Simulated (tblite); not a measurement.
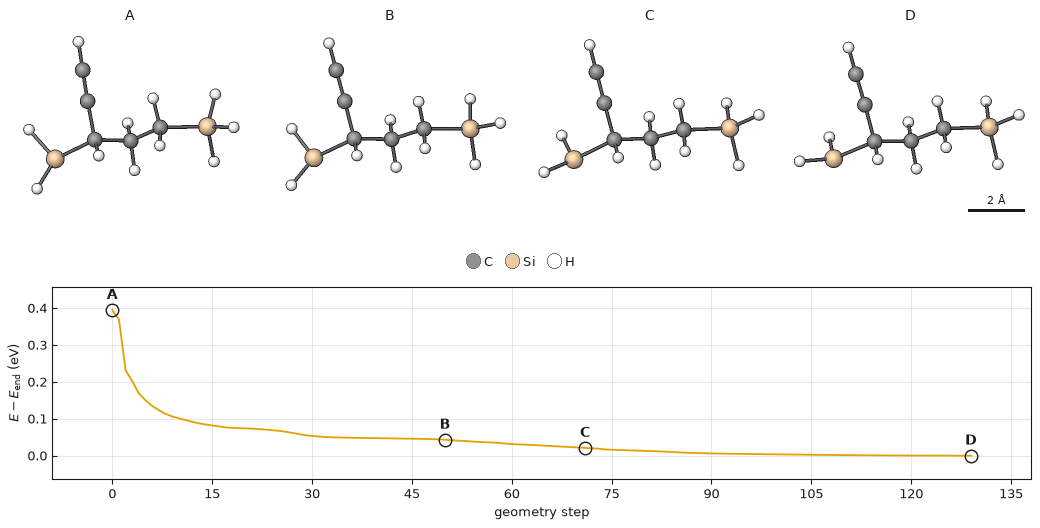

Frames of a relaxation of C$_{5}$H$_{11}$Si$_{2}$ (multiplicity 2), marked on the history of the run. Style: ball-and-stick. Shown at a tilt.

Level of theory: tblite, GFN2-xTB geometry optimisation, gas phase. 

What happens along the run?

Answer. Over 129 geometry steps the energy falls by 0.395 eV. The largest move after the best rigid fit is that of an H atom, 1.18 Å. Largest moves by element: H 1.18 Å, C 0.33 Å, Si 0.14 Å. Some distances before and after: C–Si 1.866 → 1.918 Å, C–Si 1.859 → 1.900 Å, C–H 1.085 → 1.049 Å, C–C 1.479 → 1.444 Å. Among the angles between lasting bonds that change: C–Si–H 114.9° → 109.5°, C–C–C 106.8° → 112.1°, C–C–Si 111.5° → 106.7°. Among other motions, groups turn about C–Si by about 55°, C–Si by about 20°. From step 0 to 50: H atoms move most (0.36 Å), energy −0.351 eV. From step 50 to 71: an H atom moves most (0.61 Å), energy −0.022 eV. From step 71 to 129: an H atom moves most (0.43 Å), energy −0.021 eV.

```json
{"step": "0", "E − E(0), eV": "0.0000"}
{"step": "1", "E − E(0), eV": "-0.0254"}
{"step": "2", "E − E(0), eV": "-0.1629"}
{"step": "3", "E − E(0), eV": "-0.1928"}
{"step": "4", "E − E(0), eV": "-0.2262"}
{"step": "5", "E − E(0), eV": "-0.2446"}
{"step": "6", "E − E(0), eV": "-0.2598"}
{"step": "7", "E − E(0), eV": "-0.2714"}
{"step": "8", "E − E(0), eV": "-0.2813"}
{"step": "9", "E − E(0), eV": "-0.2882"}
{"step": "10", "E − E(0), eV": "-0.2933"}
{"step": "16", "E − E(0), eV": "-0.3155"}
{"step": "23", "E − E(0), eV": "-0.3239"}
{"step": "29", "E − E(0), eV": "-0.3392"}
{"step": "35", "E − E(0), eV": "-0.3457"}
{"step": "41", "E − E(0), eV": "-0.3472"}
{"step": "48", "E − E(0), eV": "-0.3497"}
{"step": "54", "E − E(0), eV": "-0.3562"}
{"step": "60", "E − E(0), eV": "-0.3630"}
{"step": "66", "E − E(0), eV": "-0.3686"}
{"step": "73", "E − E(0), eV": "-0.3756"}
{"step": "79", "E − E(0), eV": "-0.3809"}
{"step": "85", "E − E(0), eV": "-0.3857"}
{"step": "91", "E − E(0), eV": "-0.3889"}
{"step": "98", "E − E(0), eV": "-0.3906"}
{"step": "104", "E − E(0), eV": "-0.3919"}
{"step": "110", "E − E(0), eV": "-0.3932"}
{"step": "116", "E − E(0), eV": "-0.3940"}
{"step": "123", "E − E(0), eV": "-0.3944"}
{"step": "129", "E − E(0), eV": "-0.3946"}
```

Cost: the GFN2-xTB geometry optimisation behind this (18 atoms in its input) took 0.99 s of wall time on one thread of Arm Neoverse V1, with a peak memory of 0.18 GiB. The host was shared, so the time is rough.
